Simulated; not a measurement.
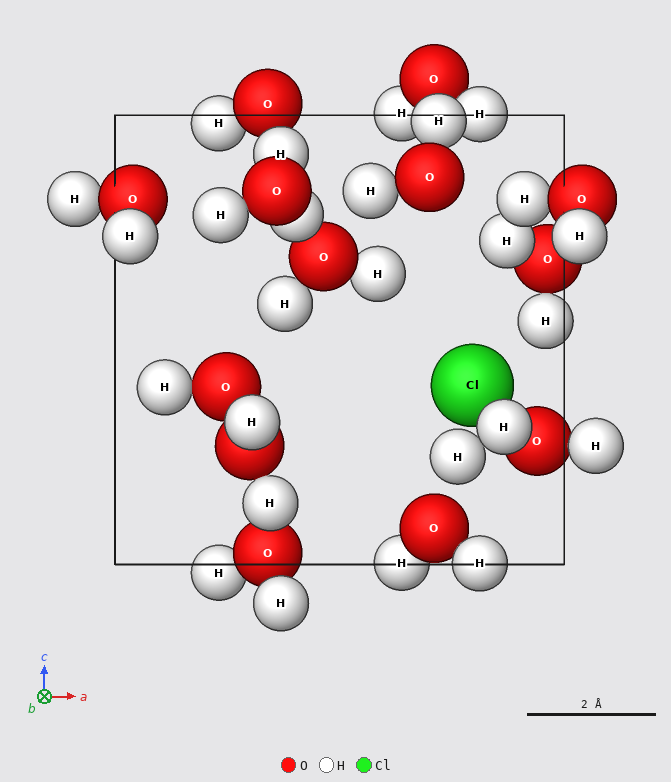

*The structure as given in the input (spheres-only view of the cell of the calculation, along the b axis).*

## Run report: H21ClO10, molecular dynamics (part 1 of 3)

- system: H21ClO10 (disordered cell, 32 atoms in the cell)
- method: DFT r2SCAN, scalar-relativistic, plane waves, PAW, no spin polarisation

It belongs to a series of runs on one base structure; here: dynamics from the start.

## The input
```yaml
accuracy: low
crystal:
  lattice:
    - [7.054004, 0.0, 0.0]
    - [0.0, 7.054004, 0.0]
    - [0.0, 0.0, 7.054004]
  atoms:
    - { symbol: O, position: [0.29980206, 0.30561171, 0.26489013] }
    - { symbol: H, position: [0.34609437, 0.29522073, 0.13609269] }
    - { symbol: H, position: [0.30542547, 0.17791807, 0.31622871] }
    - { symbol: O, position: [0.71076489, 0.78512239, 0.08063569] }
    - { symbol: H, position: [0.63841084, 0.87397889, 0.00381752] }
    - { symbol: H, position: [0.81213326, 0.73290667, 0.00229734] }
    - { symbol: O, position: [0.46431768, 0.7804525, 0.68530597] }
    - { symbol: H, position: [0.37851754, 0.81444727, 0.5798672] }
    - { symbol: H, position: [0.58503262, 0.83473522, 0.64658745] }
    - { symbol: O, position: [0.3398771, -0.06003942, 1.02581284] }
    - { symbol: H, position: [0.23135357, 0.01296281, 0.98167259] }
    - { symbol: H, position: [0.36962749, -0.13515345, 0.9135232] }
    - { symbol: O, position: [0.36049254, 0.41775288, 0.83140518] }
    - { symbol: H, position: [0.4025992, 0.53825349, 0.77918722] }
    - { symbol: H, position: [0.23534521, 0.39971502, 0.77744378] }
    - { symbol: O, position: [0.96296179, 0.53544463, 0.68021697] }
    - { symbol: H, position: [0.95836769, 0.52790244, 0.5417597] }
    - { symbol: H, position: [0.87284948, 0.43824577, 0.72090798] }
    - { symbol: O, position: [0.70028597, 0.24489923, 0.86161169] }
    - { symbol: H, position: [0.72060361, 0.29856485, 0.98650246] }
    - { symbol: H, position: [0.56905266, 0.28511489, 0.83140781] }
    - { symbol: O, position: [0.94024639, 0.45159026, 0.27475236] }
    - { symbol: H, position: [0.86669758, 0.34064107, 0.30622717] }
    - { symbol: H, position: [1.07019904, 0.40128362, 0.26389353] }
    - { symbol: O, position: [0.24807621, 0.90274054, 0.39507321] }
    - { symbol: H, position: [0.11097603, 0.90465895, 0.39405984] }
    - { symbol: H, position: [0.28479719, 0.87888599, 0.26256385] }
    - { symbol: O, position: [1.04014689, 1.05833936, 0.81265105] }
    - { symbol: H, position: [1.03397006, 0.94920564, 0.73033046] }
    - { symbol: H, position: [0.9115012, 1.1106999, 0.81335068] }
    - { symbol: Cl, position: [0.79559281, 1.01190263, 0.39848545] }
    - { symbol: H, position: [0.76309865, 0.89250533, 0.24007329] }
basis:
  ecutwfc: 500.0
kpoints:
  mp_grid: { grid: [1, 1, 1] }
hamiltonian:
  xc: r2scan
scf:
  occupations: { method: fermi_dirac, width: 0.02 }
  lower_state_search: "off"
md:
  timestep: 0.5
  n_steps: 70
  ensemble: nvt_langevin
  temperature: 400.0
  initial_velocities: maxwell_boltzmann
  seed: 241675
  friction: 0.02
```

Run on 1 thread of Intel Xeon (Sapphire Rapids), 16 GiB of memory available, shared host.

Launch command:
```bash
dft run input.yaml --threads 1 --pin off --max-ram 3072MiB --backend cpu --events-out ev --progress --plain --runs-dir out
```

## Log
```
Warning: md: disabling space-group detection — thermal motion breaks the input geometry's symmetry, so no spatial operation reduces the k-mesh or symmetrises the density; time reversal is kept, so that k and −k are solved as one point where they differ and the mesh holds both, and exact exchange and, on two spinor components, a DFT+U term hold to it where the run has them: on two components no moment then forms, and a state that bears one, which a typed moment (crystal.atoms[].spin; refused beside efield: under a hybrid functional) reaches, can lie lower, under hf by electronvolts; crystal.symmetry.detect: false (a key that needs symmetry detection or time reversal refuses this as the deck is read) with time_reversal: false beside it drops time reversal too
settings of this run that can trade accuracy for cost: accuracy: low. Do not mix this run's numbers with those of runs without the same settings; the input reference describes each key
Engine: dft, x86_64-unknown-linux-gnu
Pseudopotentials: kind: paw
Pseudopotential: O, paw, valence charge 6, recommended cutoff 500 eV (meta_gga), O.paw
Pseudopotential: H, paw, valence charge 1, recommended cutoff 500 eV (meta_gga), H.paw
Pseudopotential: Cl, paw, valence charge 7, recommended cutoff 500 eV (meta_gga), Cl.paw
Functional definition: r2SCAN
  parameter k0 = 0.174
  parameter k1 = 0.065
  parameter a1 = 4.9479
  exchange = r2scan_x(k0 = k0, k1 = k1, a1 = a1)
  correlation = r2scan_c
Crystal: 32 atoms, lattice volume = 351.000 Å³
Basis set: ecut = 500 eV, 8925 PW (Γ), exchange–correlation on 162×162×162 points (27 copies of the dense FFT grid, shifted against one another)
Bands: 76, of which v1, the nominal top of the filled ones, is band 44 counted from 1 (43 counted from 0)
Symmetry: 1 space group operations
k-points: 1
Non-local potential: O, projectors of the file, l = 0: 2, l = 1: 2, l = 2: 1
Non-local potential: H, projectors of the file, l = 0: 2, l = 1: 1
Non-local potential: Cl, projectors of the file, l = 0: 2, l = 1: 2, l = 2: 2
PAW form: soft (Blöchl's): semilocal exchange-correlation on the pseudo side does not see the compensation charge
PAW frozen core: O, regenerated for the run's functional (the file was generated under x = pbe(κ = 0.804, μ = 0.2195149727645171), c = pbe(β = 0.06672455060314922))
PAW frozen core: Cl, regenerated for the run's functional (the file was generated under x = pbe(κ = 0.804, μ = 0.2195149727645171), c = pbe(β = 0.06672455060314922))
PAW one-centre angular grid: O, 302 points (default); XC on 160 Gauss nodes
PAW one-centre angular grid: H, 302 points (default); XC on 160 Gauss nodes
PAW one-centre angular grid: Cl, 302 points (default); XC on 160 Gauss nodes
Initial density: superposition of atomic densities (neutral atoms: chi_scale 0, normalization atom), corrected by the library's trained network
Initial wavefunctions: pseudopotential atomic-orbital guess
Functional: x = r2scan, c = r2scan; τ floored in thin density (d = 2e-4 eV/Å³)
SCF iter   1: F=-7108.547373 eV  HF=-7109.181843 eV  |F-HF|=6.34e-1  |Δ(HF+E_count)|=         —  Δρ=5.69e-3  dr2=1.09e-1  dr2_τ=1.50e0  ethr=1.77e-3  ⟨swp⟩=6.0  Hψ=359  notcnv=0  defer=9
preconditioner: auto → Resta (q_TF=auto, 2.166 Å⁻¹)  ε∞=2.0  [insulator: Δε(μ)=5.510 eV  Ē_g=18.496 eV  σ=0.020 eV  W_gap=1.00  n_scr=56 (ndim 8)  ℏωp=18.6 eV  f_vac=0.258  D(μ)=0.00/eV (n_scr^D=0)  ε∞_Penn≈2.0]
SCF iter   2: F=-7108.598944 eV  HF=-7108.603421 eV  |F-HF|=4.48e-3  |Δ(HF+E_count)|=   5.78e-1  Δρ=3.36e-3  dr2=1.65e-2  dr2_τ=3.55e-3  ethr=1.24e-4  ⟨swp⟩=3.0  Hψ=154  notcnv=0  defer=23
SCF iter   3: F=-7108.600104 eV  HF=-7108.597945 eV  |F-HF|=2.16e-3  |Δ(HF+E_count)|=   5.48e-3  Δρ=1.25e-3  dr2=3.94e-3  dr2_τ=3.01e-4  ethr=1.88e-5  ⟨swp⟩=2.0  Hψ=99  notcnv=0
automatic band count: iteration 3 solves 53 bands in place of 76: the levels show a gap, and the empty bands left out lie too high to hold charge; the band table lists the bands solved (type scf.n_extra_bands for more)
SCF iter   4: F=-7108.600680 eV  HF=-7108.600598 eV  |F-HF|=8.18e-5  |Δ(HF+E_count)|=   2.65e-3  Δρ=1.93e-4  dr2=1.02e-4  dr2_τ=1.69e-5  ethr=4.47e-6  ⟨swp⟩=2.0  Hψ=99  notcnv=0
SCF iter   5: F=-7108.600703 eV  HF=-7108.600698 eV  |F-HF|=4.46e-6  |Δ(HF+E_count)|=   1.00e-4  Δρ=1.03e-4  dr2=2.97e-5  dr2_τ=3.91e-6  ethr=1.15e-7  ⟨swp⟩=2.0  Hψ=101  notcnv=0
SCF iter   6: F=-7108.600719 eV  HF=-7108.600716 eV  |F-HF|=2.07e-6  |Δ(HF+E_count)|=   1.84e-5  Δρ=3.26e-5  dr2=3.14e-6  dr2_τ=4.67e-7  ethr=3.37e-8  ⟨swp⟩=2.0  Hψ=97  notcnv=0
SCF iter   7: F=-7108.600720 eV  HF=-7108.600719 eV  |F-HF|=3.99e-7  |Δ(HF+E_count)|=   2.82e-6  Δρ=5.75e-6  dr2=1.41e-7  dr2_τ=1.20e-8  ethr=3.57e-9  ⟨swp⟩=2.0  Hψ=97  notcnv=0
SCF iter   8: F=-7108.600720 eV  HF=-7108.600720 eV  |F-HF|=1.29e-8  |Δ(HF+E_count)|=   4.13e-7  Δρ=3.55e-6  dr2=3.50e-8  dr2_τ=4.46e-9  ethr=3.64e-11  ⟨swp⟩=5.0  Hψ=221  notcnv=0
SCF iter   9: F=-7108.600720 eV  HF=-7108.600720 eV  |F-HF|=7.05e-9  |Δ(HF+E_count)|=   2.14e-8  Δρ=1.09e-6  dr2=3.79e-9  dr2_τ=4.62e-10  ethr=3.64e-11  ⟨swp⟩=5.0  Hψ=210  notcnv=0
SCF 1 converged in 9 iterations: F = -7108.600720 eV  dr2 = 3.79e-9
  greatest PAW one-centre occupation: 0.929 electrons in one spin orbital (limit 2), on the Cl atom at site 30 (counted from 0), in its partial waves of l = 0
md step     0: t =     0.00 fs  T =   387.5 K  F+E_penalty+E_count = -7108.60071970 eV  E_kin = 1.602824 eV  (9 SCF iters)
Initial density: handed on by an earlier stage of this run
Initial wavefunctions: those handed on with the density
iter 1 solved again at ethr=9.87e-6 eV; its pass at ethr=3.10e-3 eV (dr2=8.69e-3 eV) is discarded
SCF iter   1: F=-7108.562290 eV  HF=-7108.561105 eV  |F-HF|=1.19e-3  |Δ(HF+E_count)|=         —  Δρ=2.61e-3  dr2=1.02e-2  dr2_τ=1.27e-2  ethr=9.87e-6  ⟨swp⟩=3.0  Hψ=279  notcnv=0
automatic band count: iteration 1 solves 51 bands in place of 76: the levels show a gap, and the empty bands left out lie too high to hold charge; the band table lists the bands solved (type scf.n_extra_bands for more)
preconditioner: auto → Resta (q_TF=auto, 2.166 Å⁻¹)  ε∞=2.5  [insulator: Δε(μ)=5.461 eV  Ē_g=15.361 eV  σ=0.020 eV  W_gap=1.00  n_scr=56 (ndim 8)  ℏωp=18.6 eV  f_vac=0.272  D(μ)=0.00/eV (n_scr^D=0)  ε∞_Penn≈2.5]
SCF iter   2: F=-7108.565421 eV  HF=-7108.564914 eV  |F-HF|=5.07e-4  |Δ(HF+E_count)|=   3.81e-3  Δρ=1.18e-3  dr2=1.67e-3  dr2_τ=3.41e-4  ethr=9.87e-6  ⟨swp⟩=2.0  Hψ=104  notcnv=0
SCF iter   3: F=-7108.565637 eV  HF=-7108.565541 eV  |F-HF|=9.61e-5  |Δ(HF+E_count)|=   6.27e-4  Δρ=4.27e-4  dr2=2.98e-4  dr2_τ=5.60e-5  ethr=1.90e-6  ⟨swp⟩=2.0  Hψ=91  notcnv=0
SCF iter   4: F=-7108.565706 eV  HF=-7108.565692 eV  |F-HF|=1.40e-5  |Δ(HF+E_count)|=   1.51e-4  Δρ=7.10e-5  dr2=2.20e-5  dr2_τ=9.36e-7  ethr=3.38e-7  ⟨swp⟩=2.0  Hψ=99  notcnv=0
SCF iter   5: F=-7108.565703 eV  HF=-7108.565703 eV  |F-HF|=1.45e-7  |Δ(HF+E_count)|=   1.17e-5  Δρ=2.73e-5  dr2=2.11e-6  dr2_τ=2.51e-7  ethr=2.50e-8  ⟨swp⟩=2.0  Hψ=84  notcnv=0
SCF iter   6: F=-7108.565704 eV  HF=-7108.565704 eV  |F-HF|=7.99e-8  |Δ(HF+E_count)|=   4.04e-7  Δρ=1.14e-5  dr2=3.29e-7  dr2_τ=4.29e-8  ethr=2.40e-9  ⟨swp⟩=2.0  Hψ=94  notcnv=0
SCF iter   7: F=-7108.565704 eV  HF=-7108.565704 eV  |F-HF|=2.83e-8  |Δ(HF+E_count)|=   1.67e-7  Δρ=2.49e-6  dr2=2.39e-8  dr2_τ=3.30e-9  ethr=3.64e-11  ⟨swp⟩=3.0  Hψ=235  notcnv=0
SCF 2 converged in 7 iterations: F = -7108.565704 eV  dr2 = 2.39e-8
md step     1: t =     0.50 fs  T =   377.6 K  F+E_penalty+E_count = -7108.56570399 eV  E_kin = 1.561883 eV  (7 SCF iters)
[... from here on the SCF iterations and repeated set-up lines of each step are left out, up to the last step ...]
md step     2: t =     1.00 fs  T =   354.1 K  F+E_penalty+E_count = -7108.47545185 eV  E_kin = 1.464648 eV  (7 SCF iters)
md step     3: t =     1.50 fs  T =   329.9 K  F+E_penalty+E_count = -7108.35593265 eV  E_kin = 1.364387 eV  (8 SCF iters)
md step     4: t =     2.00 fs  T =   316.7 K  F+E_penalty+E_count = -7108.24935997 eV  E_kin = 1.309951 eV  (8 SCF iters)
md step     5: t =     2.50 fs  T =   291.6 K  F+E_penalty+E_count = -7108.18167215 eV  E_kin = 1.206113 eV  (6 SCF iters)
md step     6: t =     3.00 fs  T =   293.3 K  F+E_penalty+E_count = -7108.15132270 eV  E_kin = 1.213376 eV  (6 SCF iters)
md step     7: t =     3.50 fs  T =   286.3 K  F+E_penalty+E_count = -7108.14454279 eV  E_kin = 1.184023 eV  (6 SCF iters)
md step     8: t =     4.00 fs  T =   281.4 K  F+E_penalty+E_count = -7108.13545065 eV  E_kin = 1.164126 eV  (6 SCF iters)
md step     9: t =     4.50 fs  T =   286.0 K  F+E_penalty+E_count = -7108.11047889 eV  E_kin = 1.183116 eV  (6 SCF iters)
md step    10: t =     5.00 fs  T =   286.5 K  F+E_penalty+E_count = -7108.06693340 eV  E_kin = 1.184882 eV  (7 SCF iters)
md step    11: t =     5.50 fs  T =   277.2 K  F+E_penalty+E_count = -7108.01358128 eV  E_kin = 1.146719 eV  (5 SCF iters)
md step    12: t =     6.00 fs  T =   272.4 K  F+E_penalty+E_count = -7107.96383457 eV  E_kin = 1.126837 eV  (6 SCF iters)
md step    13: t =     6.50 fs  T =   265.7 K  F+E_penalty+E_count = -7107.93600389 eV  E_kin = 1.099066 eV  (6 SCF iters)
md step    14: t =     7.00 fs  T =   281.5 K  F+E_penalty+E_count = -7107.92765096 eV  E_kin = 1.164491 eV  (6 SCF iters)
md step    15: t =     7.50 fs  T =   286.1 K  F+E_penalty+E_count = -7107.93895596 eV  E_kin = 1.183260 eV  (6 SCF iters)
md step    16: t =     8.00 fs  T =   289.8 K  F+E_penalty+E_count = -7107.96606380 eV  E_kin = 1.198770 eV  (6 SCF iters)
md step    17: t =     8.50 fs  T =   315.1 K  F+E_penalty+E_count = -7107.98528607 eV  E_kin = 1.303338 eV  (6 SCF iters)
md step    18: t =     9.00 fs  T =   300.8 K  F+E_penalty+E_count = -7107.97862788 eV  E_kin = 1.244169 eV  (6 SCF iters)
md step    19: t =     9.50 fs  T =   292.6 K  F+E_penalty+E_count = -7107.94386283 eV  E_kin = 1.210400 eV  (6 SCF iters)
md step    20: t =    10.00 fs  T =   263.9 K  F+E_penalty+E_count = -7107.89302376 eV  E_kin = 1.091647 eV  (7 SCF iters)
md step    21: t =    10.50 fs  T =   240.7 K  F+E_penalty+E_count = -7107.84976157 eV  E_kin = 0.995559 eV  (6 SCF iters)
md step    22: t =    11.00 fs  T =   245.9 K  F+E_penalty+E_count = -7107.82968784 eV  E_kin = 1.017272 eV  (6 SCF iters)
md step    23: t =    11.50 fs  T =   240.3 K  F+E_penalty+E_count = -7107.83296153 eV  E_kin = 0.993796 eV  (6 SCF iters)
md step    24: t =    12.00 fs  T =   251.6 K  F+E_penalty+E_count = -7107.83986813 eV  E_kin = 1.040777 eV  (6 SCF iters)
md step    25: t =    12.50 fs  T =   239.1 K  F+E_penalty+E_count = -7107.83177863 eV  E_kin = 0.988801 eV  (6 SCF iters)
md step    26: t =    13.00 fs  T =   232.7 K  F+E_penalty+E_count = -7107.80446003 eV  E_kin = 0.962478 eV  (5 SCF iters)
md step    27: t =    13.50 fs  T =   217.6 K  F+E_penalty+E_count = -7107.76555000 eV  E_kin = 0.899908 eV  (6 SCF iters)
md step    28: t =    14.00 fs  T =   217.2 K  F+E_penalty+E_count = -7107.72238648 eV  E_kin = 0.898457 eV  (6 SCF iters)
md step    29: t =    14.50 fs  T =   209.2 K  F+E_penalty+E_count = -7107.68828040 eV  E_kin = 0.865306 eV  (6 SCF iters)
md step    30: t =    15.00 fs  T =   211.5 K  F+E_penalty+E_count = -7107.67930136 eV  E_kin = 0.874780 eV  (7 SCF iters)
md step    31: t =    15.50 fs  T =   223.2 K  F+E_penalty+E_count = -7107.69957996 eV  E_kin = 0.923275 eV  (6 SCF iters)
md step    32: t =    16.00 fs  T =   239.3 K  F+E_penalty+E_count = -7107.74306921 eV  E_kin = 0.989673 eV  (6 SCF iters)
md step    33: t =    16.50 fs  T =   248.5 K  F+E_penalty+E_count = -7107.78873530 eV  E_kin = 1.027725 eV  (5 SCF iters)
md step    34: t =    17.00 fs  T =   265.3 K  F+E_penalty+E_count = -7107.82290277 eV  E_kin = 1.097433 eV  (6 SCF iters)
md step    35: t =    17.50 fs  T =   274.1 K  F+E_penalty+E_count = -7107.83949658 eV  E_kin = 1.133709 eV  (6 SCF iters)
md step    36: t =    18.00 fs  T =   277.4 K  F+E_penalty+E_count = -7107.84135006 eV  E_kin = 1.147497 eV  (6 SCF iters)
md step    37: t =    18.50 fs  T =   268.9 K  F+E_penalty+E_count = -7107.83684511 eV  E_kin = 1.112163 eV  (6 SCF iters)
md step    38: t =    19.00 fs  T =   282.9 K  F+E_penalty+E_count = -7107.84351421 eV  E_kin = 1.170338 eV  (6 SCF iters)
md step    39: t =    19.50 fs  T =   295.0 K  F+E_penalty+E_count = -7107.85735284 eV  E_kin = 1.220268 eV  (6 SCF iters)
md step    40: t =    20.00 fs  T =   315.3 K  F+E_penalty+E_count = -7107.86856145 eV  E_kin = 1.304040 eV  (7 SCF iters)
md step    41: t =    20.50 fs  T =   318.1 K  F+E_penalty+E_count = -7107.86951452 eV  E_kin = 1.315942 eV  (6 SCF iters)
md step    42: t =    21.00 fs  T =   325.6 K  F+E_penalty+E_count = -7107.86363614 eV  E_kin = 1.346769 eV  (6 SCF iters)
md step    43: t =    21.50 fs  T =   326.1 K  F+E_penalty+E_count = -7107.84767558 eV  E_kin = 1.348994 eV  (6 SCF iters)
md step    44: t =    22.00 fs  T =   327.9 K  F+E_penalty+E_count = -7107.82202197 eV  E_kin = 1.356242 eV  (6 SCF iters)
md step    45: t =    22.50 fs  T =   314.7 K  F+E_penalty+E_count = -7107.78932655 eV  E_kin = 1.301506 eV  (6 SCF iters)
md step    46: t =    23.00 fs  T =   305.6 K  F+E_penalty+E_count = -7107.75518796 eV  E_kin = 1.264228 eV  (5 SCF iters)
md step    47: t =    23.50 fs  T =   299.3 K  F+E_penalty+E_count = -7107.73697895 eV  E_kin = 1.238082 eV  (6 SCF iters)
md step    48: t =    24.00 fs  T =   319.4 K  F+E_penalty+E_count = -7107.74536811 eV  E_kin = 1.321122 eV  (6 SCF iters)
md step    49: t =    24.50 fs  T =   320.5 K  F+E_penalty+E_count = -7107.77446257 eV  E_kin = 1.325492 eV  (6 SCF iters)
md step    50: t =    25.00 fs  T =   335.4 K  F+E_penalty+E_count = -7107.80239414 eV  E_kin = 1.387489 eV  (7 SCF iters)
md step    51: t =    25.50 fs  T =   336.1 K  F+E_penalty+E_count = -7107.81027909 eV  E_kin = 1.390239 eV  (5 SCF iters)
md step    52: t =    26.00 fs  T =   326.9 K  F+E_penalty+E_count = -7107.79162166 eV  E_kin = 1.352059 eV  (6 SCF iters)
md step    53: t =    26.50 fs  T =   301.6 K  F+E_penalty+E_count = -7107.75386234 eV  E_kin = 1.247331 eV  (6 SCF iters)
md step    54: t =    27.00 fs  T =   300.4 K  F+E_penalty+E_count = -7107.71543356 eV  E_kin = 1.242367 eV  (6 SCF iters)
md step    55: t =    27.50 fs  T =   304.0 K  F+E_penalty+E_count = -7107.69077720 eV  E_kin = 1.257437 eV  (6 SCF iters)
md step    56: t =    28.00 fs  T =   305.2 K  F+E_penalty+E_count = -7107.68659294 eV  E_kin = 1.262270 eV  (6 SCF iters)
md step    57: t =    28.50 fs  T =   319.4 K  F+E_penalty+E_count = -7107.70961370 eV  E_kin = 1.320949 eV  (6 SCF iters)
md step    58: t =    29.00 fs  T =   326.4 K  F+E_penalty+E_count = -7107.75253895 eV  E_kin = 1.350244 eV  (6 SCF iters)
md step    59: t =    29.50 fs  T =   342.3 K  F+E_penalty+E_count = -7107.79336614 eV  E_kin = 1.415771 eV  (6 SCF iters)
md step    60: t =    30.00 fs  T =   353.8 K  F+E_penalty+E_count = -7107.81372895 eV  E_kin = 1.463470 eV  (7 SCF iters)
md step    61: t =    30.50 fs  T =   349.3 K  F+E_penalty+E_count = -7107.80624999 eV  E_kin = 1.444780 eV  (6 SCF iters)
md step    62: t =    31.00 fs  T =   339.3 K  F+E_penalty+E_count = -7107.76711991 eV  E_kin = 1.403289 eV  (6 SCF iters)
md step    63: t =    31.50 fs  T =   339.1 K  F+E_penalty+E_count = -7107.71045513 eV  E_kin = 1.402760 eV  (6 SCF iters)
md step    64: t =    32.00 fs  T =   322.9 K  F+E_penalty+E_count = -7107.64662554 eV  E_kin = 1.335674 eV  (6 SCF iters)
md step    65: t =    32.50 fs  T =   320.7 K  F+E_penalty+E_count = -7107.59914152 eV  E_kin = 1.326653 eV  (6 SCF iters)
md step    66: t =    33.00 fs  T =   322.7 K  F+E_penalty+E_count = -7107.59373132 eV  E_kin = 1.334845 eV  (6 SCF iters)
md step    67: t =    33.50 fs  T =   337.6 K  F+E_penalty+E_count = -7107.61943885 eV  E_kin = 1.396299 eV  (6 SCF iters)
md step    68: t =    34.00 fs  T =   331.0 K  F+E_penalty+E_count = -7107.63391073 eV  E_kin = 1.369123 eV  (6 SCF iters)
md step    69: t =    34.50 fs  T =   331.3 K  F+E_penalty+E_count = -7107.61903301 eV  E_kin = 1.370190 eV  (6 SCF iters)
automatic band count: iteration 1 solves 51 bands in place of 76: the levels show a gap, and the empty bands left out lie too high to hold charge; the band table lists the bands solved (type scf.n_extra_bands for more)
preconditioner: auto → Resta (q_TF=auto, 2.166 Å⁻¹)  ε∞=2.5  [insulator: Δε(μ)=5.186 eV  Ē_g=15.195 eV  σ=0.020 eV  W_gap=1.00  n_scr=56 (ndim 8)  ℏωp=18.6 eV  f_vac=0.257  D(μ)=0.00/eV (n_scr^D=0)  ε∞_Penn≈2.5]
md step    70: t =    35.00 fs  T =   323.7 K  F+E_penalty+E_count = -7107.57398035 eV  E_kin = 1.338879 eV  (7 SCF iters)
```

Cost: the r2SCAN dynamics run behind this (32 atoms in its input) needed 14 min (wall time) on one thread of Intel Xeon Platinum 8488C (Sapphire Rapids). The machine was shared with other jobs. The program was a development build.
